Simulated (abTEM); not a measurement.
# Diffracted beams against thickness: AlPt along [110]

AlPt, cubic, space group Pm3̄m (No. 221); a = 3.094 Å. A parallel beam of 300 keV electrons enters along [110]; the intensities behind ever thicker crystals come from a multislice simulation (abTEM), averaged over 3 snapshots of vibrating atoms. Each diffracted beam stands for itself alone; its equivalents by symmetry are as strong.

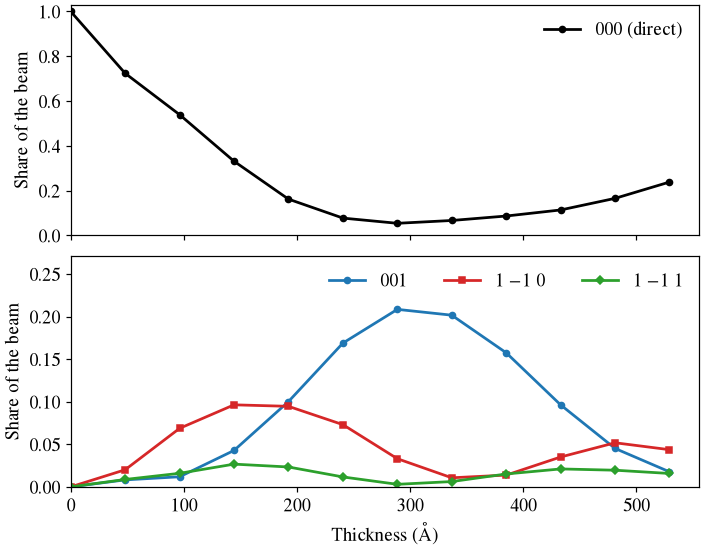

The direct beam falls to 5 % near 289 Å and is back at 24 % near 529 Å. This swing comes from repeated scattering: what leaves the direct beam returns to it further down. The strongest diffracted beam, 001, reaches 20.8 % at 289 Å.

Measured cost: 74 s on 1 thread of Intel Xeon at 2.80GHz (Skylake/Cascade Lake), shared host (abTEM, diffraction pattern, AlPt).
